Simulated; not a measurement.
# Ti2CF2 monolayer: phonon inputs changed

Which inputs matter for the phonons of Ti2CF2 monolayer, and which break the run?

Main program and level: unnamed code; DFT PBE, scalar-relativistic, plane waves, PAW.

## 1. Starting point

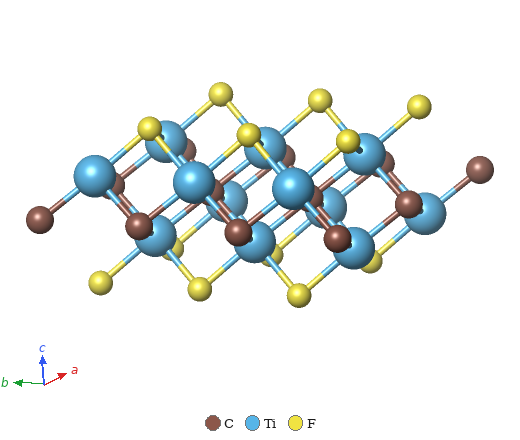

The cell as given, from a free direction (carbon brown, titanium blue, fluorine yellow). 2×3×1 cells are drawn. Some periodic images of atoms are drawn too.

The cell holds 5 atoms: 1 C, 2 Ti and 2 F. Its edges and angles: a = 3.055 Å, b = 3.055 Å, c = 33.200 Å, α = 90.0°, β = 90.0°, γ = 120.0°. Vacuum lies along c.

Coordinates:

```cif
data_structure
_symmetry_space_group_name_H-M 'P 1'
_symmetry_Int_Tables_number 1
_cell_length_a 3.0550
_cell_length_b 3.0550
_cell_length_c 33.2000
_cell_angle_alpha 90.000
_cell_angle_beta 90.000
_cell_angle_gamma 120.000
_cell_volume 268.34
loop_
_atom_site_label
_atom_site_type_symbol
_atom_site_fract_x
_atom_site_fract_y
_atom_site_fract_z
_atom_site_occupancy
C1 C 0.00000 0.00000 0.30120 1
Ti2 Ti 0.33333 0.66667 0.33543 1
Ti3 Ti 0.66667 0.33333 0.26698 1
F4 F 0.66667 0.33333 0.37316 1
F5 F 0.33333 0.66667 0.22925 1
```

## 2. Zone-centre response

The cell comes from relaxations at this level that are not shown. The zone centre comes first: it holds the modes that light can see, as far as symmetry allows. No field response is asked, since the mesh shows no gap.

input.yaml

```yaml
crystal:
  lattice:
    - [3.0549589349, 0.0, 0.0]
    - [-1.5274794675, 2.6456720451, 0.0]
    - [0.0, 0.0, 33.2]
  atoms:
    - { symbol: C, position: [0.0, 0.0, 0.3012048193] }
    - { symbol: Ti, position: [0.3333333333, 0.6666666667, 0.3354314109] }
    - { symbol: Ti, position: [0.6666666667, 0.3333333333, 0.2669782277] }
    - { symbol: F, position: [0.6666666667, 0.3333333333, 0.3731628131] }
    - { symbol: F, position: [0.3333333333, 0.6666666667, 0.2292468255] }
  periodic: [true, true, false]
kpoints:
  mp_grid: { grid: [18, 18, 1] }
hamiltonian:
  xc: pbe
scf:
  occupations: { method: methfessel_paxton, width: 0.15 }
output:
  eigenvalues: true
phonons:
  method: dfpt
```

Command:

```
dft run input.yaml --threads 8 --pin off --max-ram 14336MiB --backend cpu --events-out ev --progress --plain --runs-dir out
```

Numbers of over 12 decimals in the logs are rounded to 6 here.

What it wrote:

```text
Warning: crystal.symmetry: narrowed to the stabiliser of the run's FFT grids — unitary ops 12 → 6. A phonons.method: dfpt run fills in the rows of the dynamical matrix that it does not solve by its symmetry operations, which is exact only for operations that map its FFT grids onto themselves: filled in by any other, the frequencies could depend on the order in which like atoms are typed, or, by more than the grids' own error, on where the crystal sits among the grids' points. Excluded: 6 operations. The run can therefore solve more perturbations, solve them on more k-points, or both, and cost more. [rest of the remark cut]
Engine: dft, x86_64-unknown-linux-gnu
Pseudopotentials: kind: paw
Pseudopotential: C, paw, valence charge 4, recommended cutoff 420 eV (normal), C.paw
Pseudopotential: Ti, paw, valence charge 12, recommended cutoff 420 eV (normal), Ti.paw
Pseudopotential: F, paw, valence charge 7, recommended cutoff 420 eV (normal), F.paw
Functional definition: PBE
  parameter kappa = 0.804
  parameter beta = 0.066725
  exchange = pbe_x(kappa = kappa, mu = beta*pi^2/3)
  correlation = pbe_c(beta = beta)
Crystal: 5 atoms, lattice volume = 268.336 Å³
Basis set: ecut = 420 eV, 5235 PW (Γ), exchange–correlation on 48×48×450 points (8 copies of the dense FFT grid, shifted against one another)
Bands: 26, of which v1, the nominal top of the filled ones, is band 21 counted from 1 (20 counted from 0)
Symmetry: 12 space group operations
k-points: 91 of 324 (irreducible under 2 space group operations, time reversal used)
Non-local potential: C, projectors of the file, l = 0: 2, l = 1: 2, l = 2: 1
Non-local potential: Ti, projectors of the file, l = 0: 3, l = 1: 2, l = 2: 3, l = 3: 1
Non-local potential: F, projectors of the file, l = 0: 2, l = 1: 2, l = 2: 1
PAW form: soft (Blöchl's): semilocal exchange-correlation on the pseudo side does not see the compensation charge
PAW one-centre angular grid: C, 110 points (default); XC on 64 Gauss nodes
PAW one-centre angular grid: Ti, 590 points (default); XC on 64 Gauss nodes
PAW one-centre angular grid: F, 110 points (default); XC on 64 Gauss nodes
Initial density: superposition of atomic densities (neutral atoms: chi_scale 0, normalization atom), corrected by the library's trained network
Initial wavefunctions: pseudopotential atomic-orbital guess
Functional: x = pbe(κ = 0.804, μ = 0.219515), c = pbe(β = 0.066725)
SCF iter   1: F=—  HF=-6872.475821 eV  |F-HF|=—  |Δ(HF+E_count)|=         —  Δρ=1.94e-3  dr2=1.52e-2  ethr=1.77e-3  ⟨swp⟩=9.1  Hψ=14557  notcnv=0
preconditioner: auto → LDOS  [metal: Δε(μ)=0.025 eV  Ē_g=7.312 eV  σ=0.150 eV  W_gap=0.14  n_scr=20 (ndim 8)  ℏωp=10.6 eV  f_vac=0.778  D(μ)=1.76/eV (n_scr^D=10)  β→1.0]
SCF iter   2: F=—  HF=-6872.475163 eV  |F-HF|=—  |Δ(HF+E_count)|=   6.58e-4  S|Δr|=    0.00e0  Δρ=1.15e-3  dr2=4.84e-3  ethr=3.62e-5  ⟨swp⟩=3.5  Hψ=6381  notcnv=0  defer=3
SCF iter   3: F=—  HF=-6872.473542 eV  |F-HF|=—  |Δ(HF+E_count)|=   1.62e-3  S|Δr|=    0.00e0  Δρ=4.59e-4  dr2=5.71e-4  ethr=1.15e-5  ⟨swp⟩=3.0  Hψ=4790  notcnv=0  defer=3
SCF iter   4: F=—  HF=-6872.473427 eV  |F-HF|=—  |Δ(HF+E_count)|=   1.15e-4  S|Δr|=    0.00e0  Δρ=1.15e-4  dr2=3.85e-5  ethr=1.36e-6  ⟨swp⟩=3.5  Hψ=5469  notcnv=0  defer=3
SCF iter   5: F=—  HF=-6872.473430 eV  |F-HF|=—  |Δ(HF+E_count)|=   3.34e-6  S|Δr|=    0.00e0  Δρ=3.20e-5  dr2=1.61e-6  ethr=9.18e-8  ⟨swp⟩=2.8  Hψ=4191  notcnv=0  defer=3
SCF iter   6: F=—  HF=-6872.473428 eV  |F-HF|=—  |Δ(HF+E_count)|=   2.45e-6  S|Δr|=    0.00e0  Δρ=9.02e-6  dr2=1.51e-7  ethr=3.83e-9  ⟨swp⟩=3.7  Hψ=5675  notcnv=0  defer=2
SCF iter   7: F=—  HF=-6872.473428 eV  |F-HF|=—  |Δ(HF+E_count)|=   3.30e-7  S|Δr|=    0.00e0  Δρ=3.28e-6  dr2=1.83e-8  ethr=3.59e-10  ⟨swp⟩=3.1  Hψ=5221  notcnv=0  defer=2
SCF iter   8: F=—  HF=-6872.473428 eV  |F-HF|=—  |Δ(HF+E_count)|=   1.37e-7  S|Δr|=    0.00e0  Δρ=7.20e-7  dr2=9.38e-10  ethr=4.36e-11  ⟨swp⟩=3.2  Hψ=4882  notcnv=0  defer=1
SCF iter   9: F=—  HF=-6872.473429 eV  |F-HF|=—  |Δ(HF+E_count)|=   3.21e-8  S|Δr|=    0.00e0  Δρ=1.17e-7  dr2=2.24e-11  ethr=2.23e-12  ⟨swp⟩=3.3  Hψ=5321  notcnv=0  defer=1
SCF iter  10: F=-6872.473429 eV  HF=-6872.473429 eV  |F-HF|=5.00e-11  |Δ(HF+E_count)|=  5.19e-10  S|Δr|=    0.00e0  Δρ=2.24e-8  dr2=7.78e-13  ethr=1.00e-12  ⟨swp⟩=15.5  Hψ=18060  notcnv=0
SCF 1 converged in 10 iterations: F = -6872.473429 eV  dr2 = 7.78e-13
  greatest PAW one-centre occupation: 0.999 electrons in one spin orbital (limit 2), on the Ti atom at site 2 (counted from 0), in its partial waves of l = 0
DFPT response loops at Γ: preconditioner auto → none (partly filled bands, converged f_vac=0.780); β = 0.50; Broyden in place of MSR1
SCF converged after 10 iterations
Stability not checked: this state was not tested for a lower state beside it, because cold or Methfessel-Paxton smearing, or corrected tetrahedra, fill the levels in a way that the test cannot read (fill_not_monotonic; see scf.lower_state_search)
Free energy (F): -6872.473429 eV
Harris-Foulkes:  -6872.473429 eV  (|F-HF|=5.00e-11)
Internal energy: -6872.473345 eV  (E = F + TS)
E sigma→0 (E₀):  -6872.473408 eV
Entropy (-TS):   -0.000083 eV (-0.017 meV/atom)
Fermi energy:    -4.810847 eV
--- Per-component energies (eV) ---
  E_band       = -1065.708594
  E_kinetic    = 1050.398405
  E_local      = -128442.826810  (includes V_loc(G=0)·N_el)
  E_nonlocal   = 186.996975
  E_hartree    = 63564.844751
  E_xc         = -405.439987
  E_vxc        = -511.874778  (∫ρ·V_xc dr)
  E_paw        = -2593.875253  (= ΣΔE_a)
  E_vpaw       = -478.096193  (= ΣTr[D̂ρ^β])
  E_aug_tail   = 0.004370  (compensation charges beyond the density's cutoff)
  E_ewald      = 59767.424203
  E_smearing   = -0.000083  (= −TS)
  E_closure    = 0.000000  (closes the sum)
  Σ components = -6872.473429   (vs F -6872.473429, Δ=0.00e0)
--- Band table (eV; the first three rows and the last of 91) ---
  k-point 0: bands = [... 17 lower, -8.6157, -7.4613, -7.4613, -4.8617, -4.8617, -4.5623, -3.2353, -3.2353, ... 1 higher]
  k-point 1: bands = [... 17 lower, -8.5926, -7.5761, -7.4859, -4.9130, -4.8067, -4.5340, -3.2695, -3.2312, ... 1 higher]
  k-point 2: bands = [... 17 lower, -8.5395, -7.8712, -7.5487, -5.0853, -4.6508, -4.4246, -3.3231, -3.2025, ... 1 higher]
  k-point 90: bands = [... 17 lower, -9.2853, -8.6879, -8.2822, -4.9618, -4.4186, -3.1406, -2.9042, -2.8356, ... 1 higher]
--- Phonons (Γ-DFPT): 10 representative perturbations + reference, on 91 of 324 k-points (Σ response iterations 52) ---
  ASR residual: 4.966e-5 → 0.000e0 eV/Å²; symmetrization residual: 2.055e-5 eV/Å²
  The last average, over the group as it would stand without the narrowing to the FFT grids, took up to 2.599e-6 eV/Å² of the zone centre's force constants
  ASR residual per site (eV/Å²): 4.97e-5 4.89e-5 4.68e-5 9.39e-6 1.76e-5
  Γ frequencies (cm⁻¹): 0.00 0.00 0.00 192.98 192.98 256.95 256.95 257.45 257.45 285.77 459.49 503.01 672.83 675.41 675.41
  non-analytic LO–TO correction: not included (Born effective charges unavailable; polar crystals: no LO–TO splitting at Γ)
```

Elapsed: 96 s, on 8 threads of Intel Xeon 6975P-C (Granite Rapids), shared host; peak memory 2.5 GiB.

This run has no spin polarisation, although Ti can carry a moment.

Numbers from this step:

- gap on the k-mesh: 0 eV
- sum-rule residual before enforcement: 4.97e-5 eV/Å²
- point group: -3m
- area per atom: 1.616 Å²
- highest optical mode at the zone centre (no LO-TO term): 675.4 cm⁻¹
- lowest optical zone-centre mode: 193.0 cm⁻¹

Patterns of degenerate modes are one choice out of their space. The modes at Γ (shares of kinetic energy by element, %):

```csv
mode,frequency (cm⁻¹),symmetry,C %,Ti %,F %
1,0.0,acoustic,8,66,26
2,0.0,acoustic,8,66,26
3,0.0,acoustic,8,66,26
4,193.0,Eg,0,38,62
5,193.0,Eg,0,38,62
6,256.9,Eg,0,62,38
7,256.9,Eg,0,62,38
8,257.4,Eu,2,24,74
9,257.4,Eu,2,24,74
10,285.8,A1g,0,43,57
11,459.5,A2u,5,22,74
12,503.0,A1g,0,57,43
13,672.8,A2u,87,13,0
14,675.4,Eu,90,10,0
15,675.4,Eu,90,10,0
```

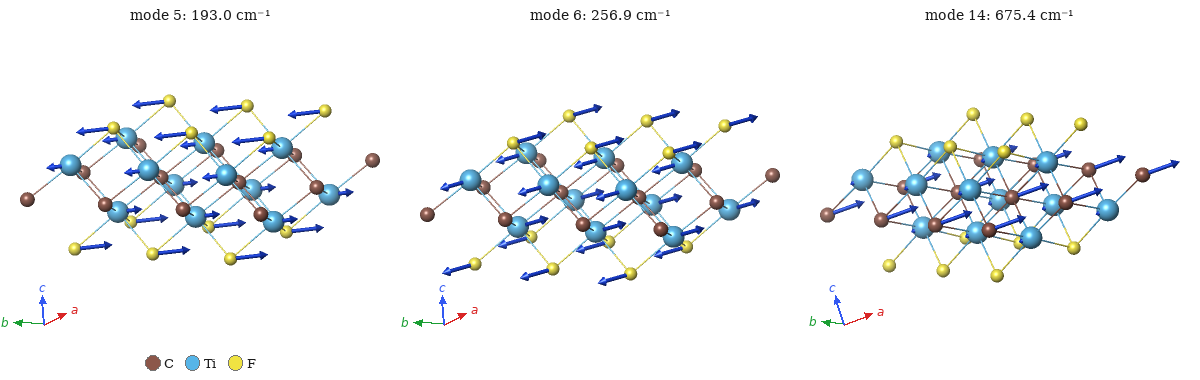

Displacement patterns of modes 5, 6 and 14 at Γ; arrows are exaggerated. 2×3×1 cells are drawn. Some periodic images of atoms are drawn too.

Before it was imposed, the acoustic sum rule was missed by 5.0e-5 eV/Å². Small misses are needed for a sound result but don't prove that mesh and cutoff are converged. The lowest optical mode is real, 193 cm⁻¹.

## 3. Response at finite wavevector

Stability and thermal properties need the whole zone. Linear response on a 4×4×1 q mesh gives force constants as far as a supercell of that size would.

input.yaml: that of step 2 with these lines changed.

```diff
@@ -13,3 +13,3 @@
 kpoints:
-  mp_grid: { grid: [18, 18, 1] }
+  mp_grid: { grid: [20, 20, 1] }
 hamiltonian:
@@ -22 +22,10 @@
   method: dfpt
+  qmesh: [4, 4, 1]
+  temperatures: { t_max: 1000, t_step: 50 }
+  qpath:
+    path:
+      - [0.0, 0.0, 0.0]
+      - [0.5, 0.0, 0.0]
+      - [0.33333333, 0.33333333, 0.0]
+      - [0.0, 0.0, 0.0]
+    npoints: 10
```

What it wrote:

```text
[...]
Crystal: 5 atoms, lattice volume = 268.336 Å³
Basis set: ecut = 420 eV, 5235 PW (Γ), exchange–correlation on 48×48×450 points (8 copies of the dense FFT grid, shifted against one another)
Bands: 26, of which v1, the nominal top of the filled ones, is band 21 counted from 1 (20 counted from 0)
Symmetry: 12 space group operations
k-points: 44 of 400 (irreducible under 6 space group operations, time reversal used)
[...]
SCF iter   1: F=—  HF=-6872.473700 eV  |F-HF|=—  |Δ(HF+E_count)|=         —  Δρ=1.96e-3  dr2=1.54e-2  ethr=1.77e-3  ⟨swp⟩=9.0  Hψ=6977  notcnv=0
[...]
SCF iter  10: F=-6872.471188 eV  HF=-6872.471188 eV  |F-HF|=1.55e-10  |Δ(HF+E_count)|=  5.79e-10  S|Δr|=    0.00e0  Δρ=3.22e-8  dr2=1.96e-12  ethr=1.00e-12  ⟨swp⟩=15.8  Hψ=9091  notcnv=0
SCF 1 converged in 10 iterations: F = -6872.471188 eV  dr2 = 1.96e-12
[...]
phonons: the bands overlap, so this run is a metal and interpolates without the dipole-dipole term. If the crystal is really an insulator or semiconductor, its LO-TO splitting is missing
NSCF: frozen V_eff on 44 k-points
[...]
DFPT response loops at q = (0, 0, 0) (fractional): preconditioner auto → none (partly filled bands, converged f_vac=0.780); β = 0.50; Broyden in place of MSR1
[...]
SCF converged after 10 iterations
[...]
Free energy (F): -6872.471188 eV
[...]
Internal energy: -6872.467571 eV  (E = F + TS)
E sigma→0 (E₀):  -6872.470284 eV
Entropy (-TS):   -0.003617 eV (-0.723 meV/atom)
Fermi energy:    -4.800845 eV
[...]
--- Band table (eV; the first three rows and the last of 44) ---
  k-point 0: bands = [... 17 lower, -8.6153, -7.4607, -7.4607, -4.8596, -4.8596, -4.5602, -3.2328, -3.2328, ... 1 higher]
  k-point 1: bands = [... 17 lower, -8.5964, -7.5543, -7.4808, -4.9004, -4.8148, -4.5381, -3.2614, -3.2298, ... 1 higher]
  k-point 2: bands = [... 17 lower, -8.5506, -7.8019, -7.5336, -5.0398, -4.6869, -4.4509, -3.3119, -3.2084, ... 1 higher]
  k-point 43: bands = [... 17 lower, -9.2614, -9.1096, -8.2329, -4.4760, -3.9289, -3.6738, -2.8932, -2.7816, ... 1 higher]
--- Phonons (Γ-DFPT): 10 representative perturbations + reference (Σ response iterations 51) ---
  ASR residual: 2.005e-5 → 0.000e0 eV/Å²; symmetrization residual: 7.781e-6 eV/Å²
[...]
ASR residual per site (eV/Å²): 2.01e-5 1.56e-5 7.71e-6 1.59e-5 6.75e-6
[...]
--- Phonons (arbitrary-q DFPT): 4 irreducible q on the 4×4×1 mesh ---
  q = [0.0000, 0.0000, 0.0000] (star 1, of the zone-centre solve; hermiticity 6.20e-7, symmetrization 4.27e-11, taken by the last average 2.18e-7): 0.00 0.00 0.00 192.58 192.58 250.42 250.42 257.89 257.89 285.55 459.46 507.29 673.99 676.02 676.02
  q = [0.0000, 0.2500, 0.0000] (star 6, 15 solved perturbations on 210 of 400 k-point pairs; hermiticity 9.38e-7, symmetrization 1.26e-10, taken by the last average 4.44e-7): 113.16 140.24 208.00 215.02 244.47 245.76 248.27 266.14 293.43 323.23 420.95 430.67 651.40 675.17 676.17
[...]
q = [0.2500, 0.2500, 0.0000] (star 6, 10 solved perturbations in 3050 linear systems a pass and spin channel, the states on 400 of 400 k-point pairs; hermiticity 3.58e-7, symmetrization 6.18e-11, taken by the last average 4.40e-7): 204.07 230.26 231.48 236.98 244.74 252.09 262.84 274.14 290.95 315.93 371.71 387.97 634.77 661.98 665.71
  sum rule: each row above includes the acoustic sum rule's correction from the zone centre's row sums; it moved no ω² by more than (0.67 cm⁻¹)²
  mesh force constants: q→R imaginary residual 3.33e-18; ASR residual 2.005e-5 → 0.000e0 eV/Å²; symmetrization residual 2.132e-14 eV/Å²
  interpolated dispersion: 31 rows × 15 modes
  density of states and harmonic sums: on the 24×24×1 q-mesh, interpolated from the force constants of a 4×4×1 supercell (no non-analytic term)
  largest difference from the sums on the solved wave vectors: F 4.55e-2 eV, S 6.03e-5 and C_V 1.48e-5 eV/K
  zero-point energy: 0.321819 eV/cell   skipped modes (ω ≤ 0): 4, of them read as no rigid motion or as one in doubt: 1 (1.042e-2 modes/cell left out, lowest -3.23 cm⁻¹)   left out of the sums: 1.04e-3 of the cell's modes: C_V's classical limit lies that fraction below 3 k_B per atom; for a crystal, a wire or a layer, F and S can be off by more, and a phonons.interpolated_qmesh denser along its periods is the remedy for the sampling
```

Elapsed: 9.3 min, on 8 threads; peak memory 5.8 GiB; 66 min of CPU time.

Numbers from this step:

```
sum-rule residual before enforcement                       : 2.01e-5 eV/Å²
lowest frequency on the path                               : 0 cm⁻¹
highest frequency on the path or at a solved wavevector    : 678.1 cm⁻¹
mean frequency                                             : 346.5 cm⁻¹
highest optical mode at the zone centre (no LO-TO term)    : 676.0 cm⁻¹
lowest optical zone-centre mode                            : 192.6 cm⁻¹
lowest mode on the q mesh (acoustic modes at Γ apart)      : 113.2 cm⁻¹
zero-point energy per atom                                 : 64.36 meV
heat capacity at 300 K                                     : 19.56 J/(mol atoms K)
vibrational entropy at 300 K                               : 18.39 J/(mol atoms K)
edges of the widest gap between branches, on path and mesh : 507.3, 631.7 cm⁻¹
```

Frequencies (cm⁻¹) solved at each irreducible wavevector; negative means imaginary. Frequencies by wavevector, by row:

```csv
q in reciprocal lattice units,star,mode 1,mode 2,mode 3,mode 4,mode 13,mode 14,mode 15
0 0 0,1,0,0,0,192.6,674,676,676
0 0.25 0,6,113.2,140.2,208,215,651.4,675.2,676.2
0 -0.5 0,3,214.1,221.2,227.6,228.9,634.7,670.6,671.5
0.25 0.25 0,6,204.1,230.3,231.5,237,634.8,662,665.7
```

Symmetry leaves 4 wavevectors to solve. The lowest mode among them, the acoustic zeros apart, lies at q = (0, 0.25, 0) and is real, 113 cm⁻¹.

(Part 1 of 2 ends here.)

[Logs are printed without paths, hosts, clocks, repeated set-up lines and the standing remarks that a program may print on its own settings, such as how far it seeks lower states.]

[Hosts, paths, dates, database ids (printed as entryN), source tags and the programs' standing remarks are cut or masked in the printed files.]
